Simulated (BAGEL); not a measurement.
# HF/STO-3G (density fitting with qzvpp-jkfit) run of C3H6B− (SMILES [BH3-]C1C=C1)

What is the energy change on altering one bond length of C3H6B− at HF/STO-3G (density fitting with qzvpp-jkfit)? 

Program for the calculation: BAGEL 1.2.2.

### 1 The structure to begin with

C3H6B−: 10 atoms, total charge -1, spin state singlet. SMILES: `[BH3-]C1C=C1`. Geometry: relaxed at GFN2-xTB.

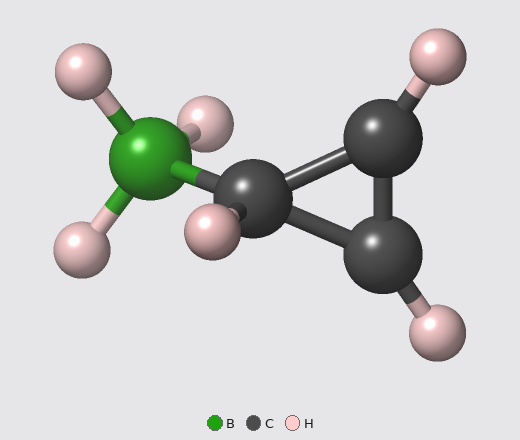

Viewed from a chosen angle; boron green, carbon dark grey, hydrogen pink.

### 2 The energy at HF/STO-3G (density fitting with qzvpp-jkfit)

Input file hf.json:

```json
{ "bagel": [

{
  "title": "molecule",
  "basis": "sto-3g",
  "df_basis": "qzvpp-jkfit",
  "angstrom": true,
  "geometry": [
    { "atom": "B", "xyz": [   -1.076770,    0.672890,   -0.527540 ] },
    { "atom": "C", "xyz": [   -0.112890,   -0.514120,    0.032550 ] },
    { "atom": "C", "xyz": [    0.926250,   -0.321210,    1.118730 ] },
    { "atom": "C", "xyz": [    1.398970,   -0.506280,   -0.076040 ] },
    { "atom": "H", "xyz": [   -1.387440,    0.438180,   -1.693660 ] },
    { "atom": "H", "xyz": [   -2.103130,    0.725060,    0.147380 ] },
    { "atom": "H", "xyz": [   -0.499300,    1.755200,   -0.470930 ] },
    { "atom": "H", "xyz": [   -0.546270,   -1.534550,    0.017800 ] },
    { "atom": "H", "xyz": [    1.135880,   -0.145260,    2.153590 ] },
    { "atom": "H", "xyz": [    2.264690,   -0.569920,   -0.701880 ] }
  ]
},
{ "title": "hf", "charge": -1 },
{ "title": "print", "file": "orbitals.molden", "orbitals": true }

]}
```

Command:

```bash
BAGEL_NUM_THREADS=1 BAGEL hf.json > hf.out
```

The log of the run:

```text
* using 1 threads per process

  ===============================================================
  ===============================================================

  *** Geometry ***

  { "atom" : "B", "xyz" : [     -2.034800,      1.271578,     -0.996906 ] },
  { "atom" : "C", "xyz" : [     -0.213331,     -0.971546,      0.061511 ] },
  { "atom" : "C", "xyz" : [      1.750359,     -0.606999,      2.114093 ] },
  { "atom" : "C", "xyz" : [      2.643670,     -0.956731,     -0.143695 ] },
  { "atom" : "H", "xyz" : [     -2.621882,      0.828040,     -3.200554 ] },
  { "atom" : "H", "xyz" : [     -3.974340,      1.370165,      0.278508 ] },
  { "atom" : "H", "xyz" : [     -0.943540,      3.316847,     -0.889929 ] },
  { "atom" : "H", "xyz" : [     -1.032301,     -2.899879,      0.033637 ] },
  { "atom" : "H", "xyz" : [      2.146502,     -0.274502,      4.069695 ] },
  { "atom" : "H", "xyz" : [      4.279644,     -1.076993,     -1.326361 ] },

  Number of auxiliary basis functions:      408

  Since a DF basis is specified, we compute 2- and 3-index integrals:
    o Being stored without compression. Storage requirement is 0.002 GB

  Number of basis functions:       26
  Number of electrons      :       29

    * METHOD: MOLECULE                             0.10

  *** RHF ***

  === Nuclear Repulsion ===
    99.5209822449

      * DIIS with orbital gradients will be used.

  === RHF iteration (sto-3g) ===
      0       -139.76964673          0.01206018           0.01
      1       -139.81427609          0.00305623           0.01
      2       -139.81732757          0.00078881           0.01
      3       -139.81749610          0.00012420           0.01
      4       -139.81750080          0.00003182           0.01
      5       -139.81750120          0.00000597           0.01
      6       -139.81750121          0.00000281           0.01
      7       -139.81750121          0.00000126           0.01
      8       -139.81750121          0.00000024           0.01
      9       -139.81750121          0.00000006           0.01
     10       -139.81750121          0.00000002           0.01
     11       -139.81750121          0.00000001           0.01
    * SCF iteration converged.

    * Permanent dipole moment:
           (   -2.088331,     1.260239,    -1.016487) a.u.

    * METHOD: HF                                   0.12

    * METHOD: PRINT                                0.00

  ===============================================================
```

It took 0.34 s on 1 thread of Arm Neoverse V2, shared host.

### 3 The distorted shape, same level

Input file calc.json:

```json
{ "bagel": [

{
  "title": "molecule",
  "basis": "sto-3g",
  "df_basis": "qzvpp-jkfit",
  "angstrom": true,
  "geometry": [
    { "atom": "B", "xyz": [      -0.828242,       0.860652,       0.405326 ] },
    { "atom": "C", "xyz": [       0.135638,      -0.326358,       0.965416 ] },
    { "atom": "C", "xyz": [       1.174778,      -0.133448,       2.051596 ] },
    { "atom": "C", "xyz": [       1.647498,      -0.318518,       0.856826 ] },
    { "atom": "H", "xyz": [      -1.387440,       0.438180,      -1.693660 ] },
    { "atom": "H", "xyz": [      -1.854602,       0.912822,       1.080246 ] },
    { "atom": "H", "xyz": [      -0.250772,       1.942962,       0.461936 ] },
    { "atom": "H", "xyz": [      -0.297742,      -1.346788,       0.950666 ] },
    { "atom": "H", "xyz": [       1.384408,       0.042502,       3.086456 ] },
    { "atom": "H", "xyz": [       2.513218,      -0.382158,       0.230986 ] }
  ]
},

{ "title": "hf", "charge": -1 },

{ "title": "print", "file": "orbitals.molden", "orbitals": true }

]}
```

Command:

```bash
BAGEL_NUM_THREADS=1 BAGEL calc.json > calc.out
```

The log of the run:

```text
* using 1 threads per process

  ===============================================================
  ===============================================================

  *** Geometry ***

  { "atom" : "B", "xyz" : [     -1.565151,      1.626397,      0.765955 ] },
  { "atom" : "C", "xyz" : [      0.256319,     -0.616727,      1.824372 ] },
  { "atom" : "C", "xyz" : [      2.220009,     -0.252180,      3.876955 ] },
  { "atom" : "C", "xyz" : [      3.113320,     -0.601912,      1.619166 ] },
  { "atom" : "H", "xyz" : [     -2.621882,      0.828040,     -3.200554 ] },
  { "atom" : "H", "xyz" : [     -3.504690,      1.724984,      2.041369 ] },
  { "atom" : "H", "xyz" : [     -0.473890,      3.671666,      0.872933 ] },
  { "atom" : "H", "xyz" : [     -0.562651,     -2.545060,      1.796498 ] },
  { "atom" : "H", "xyz" : [      2.616152,      0.080317,      5.832557 ] },
  { "atom" : "H", "xyz" : [      4.749294,     -0.722174,      0.436500 ] },

  Number of auxiliary basis functions:      408

  Since a DF basis is specified, we compute 2- and 3-index integrals:
    o Being stored without compression. Storage requirement is 0.002 GB

  Number of basis functions:       26
  Number of electrons      :       29

    * METHOD: MOLECULE                             0.10

  *** RHF ***

  === Nuclear Repulsion ===
    97.6701761830

      * DIIS with orbital gradients will be used.

  === RHF iteration (sto-3g) ===
      0       -139.56201757          0.01348977           0.01
      1       -139.62560369          0.00389339           0.01
      2       -139.63009595          0.00140100           0.01
      3       -139.63047729          0.00031515           0.01
      4       -139.63049761          0.00008378           0.01
      5       -139.63049953          0.00001728           0.01
      6       -139.63049965          0.00000638           0.01
      7       -139.63049967          0.00000246           0.01
      8       -139.63049967          0.00000097           0.01
      9       -139.63049967          0.00000035           0.01
     10       -139.63049967          0.00000012           0.01
     11       -139.63049967          0.00000005           0.01
     12       -139.63049967          0.00000002           0.01
     13       -139.63049967          0.00000001           0.01
    * SCF iteration converged.

    * Permanent dipole moment:
           (   -2.581403,     1.077225,    -2.347088) a.u.

    * METHOD: HF                                   0.14

    * METHOD: PRINT                                0.00

  ===============================================================
```

It took 0.36 s on 1 thread of Arm Neoverse V2, shared host.

### 4 Summary of results

Level: HF/STO-3G (density fitting with qzvpp-jkfit).

| quantity | value |
| --- | --- |
| first shape: total energy | -139.81750 Eh |
| first shape: HOMO energy | -1.14 eV |
| first shape: LUMO energy | 14.46 eV |
| first shape: HOMO–LUMO gap (to an unbound level, set by the basis) | 15.61 eV |
| distorted shape: total energy | -139.63050 Eh |
| distorted shape: HOMO energy | 1.70 eV |
| distorted shape: LUMO energy | 13.66 eV |
| distorted shape: HOMO–LUMO gap (to an unbound level, set by the basis) | 11.96 eV |
| energy change with the B1–H5 bond stretched from 1.229 to 2.213 Å | 5.089 eV |

**Reading.** With the B1–H5 bond stretched from 1.229 to 2.213 Å the energy rises by 5.09 eV (491 kJ/mol). The first shape isn't relaxed at this level, so the change isn't measured from a minimum. The minimal basis adds a large error of its own. The HOMO (distorted shape) lies at positive energy, 1.70 eV: the electron is unbound at this level or held by a compact basis; values depend on the basis.
